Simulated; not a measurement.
# Narrow SiC nanotubes: metal or semiconductor?

Which of these narrow tubes have a gap, and how does it change with the diameter?

**Method.** Plane waves with PAW datasets, Fermi-Dirac smearing of 0.05 eV, PBE, about 7 Å of vacuum, atoms and period relaxed. Diameters are those of the rolled flat sheet, a√(n² + nm + m²)/π with a = 3.1 Å.

The runs side by side:

```
 (n,m)  diameter (Å)  (n − m) mod 3  gap (eV)
 (4,0)          3.95              1      0.00
 (5,0)          4.93              2      0.23
 (6,0)          5.92              0      0.72
 (7,0)          6.91              1      1.20
 (8,0)          7.89              2      1.35
 (9,0)          8.88              0      1.53
(10,0)          9.87              1      1.74
```

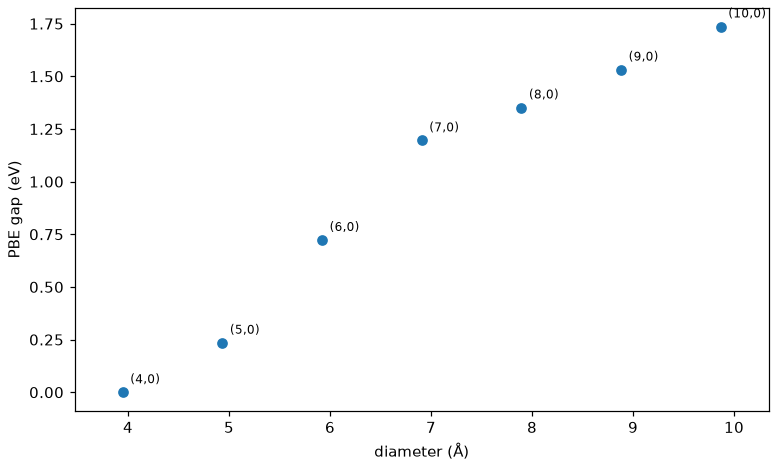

Gap against diameter.

What this shows: The gap runs from 0.00 to 1.74 eV, largest for (10,0). 1 of 7 have no gap; it is 0.00 eV in the narrowest tube and 1.74 eV in the widest.

Caveats: Kohn-Sham gaps of isolated tubes; no spin, no spin-orbit coupling, no excitons. Runs on some systems are kept out of this data set and are not in the table, so it may lack members of the series.

Measured cost of this study's runs, whether or not they are used above (PBE, SiC, cutoff 420 eV), all on 4 threads of Arm Neoverse V1, shared host:

| run | atoms | k-mesh | wall time |
| --- | --- | --- | --- |
| cell relaxation | 16 | 1×1×15 | 32 s |
| SCF, bands and DOS | 16 | 1×1×16 | 48 s |
| cell relaxation | 20 | 1×1×15 | 57 s |
| SCF, bands and DOS | 20 | 1×1×16 | 92 s |
| cell relaxation | 24 | 1×1×15 | 63 s |
| SCF, bands and DOS | 24 | 1×1×16 | 2.4 min |
| cell relaxation | 28 | 1×1×15 | 93 s |
| SCF, bands and DOS | 28 | 1×1×15 | 4.2 min |
| cell relaxation | 32 | 1×1×15 | 93 s |
| SCF, bands and DOS | 32 | 1×1×15 | 4.7 min |
| cell relaxation | 36 | 1×1×15 | 2.5 min |
| SCF, bands and DOS | 36 | 1×1×15 | 7.9 min |
| cell relaxation | 40 | 1×1×15 | 3 min |
| SCF, bands and DOS | 40 | 1×1×15 | 9 min |

[Logs are printed without paths, hosts, clocks, repeated set-up lines and the standing remarks that a program may print on its own settings, such as how far it seeks lower states.]
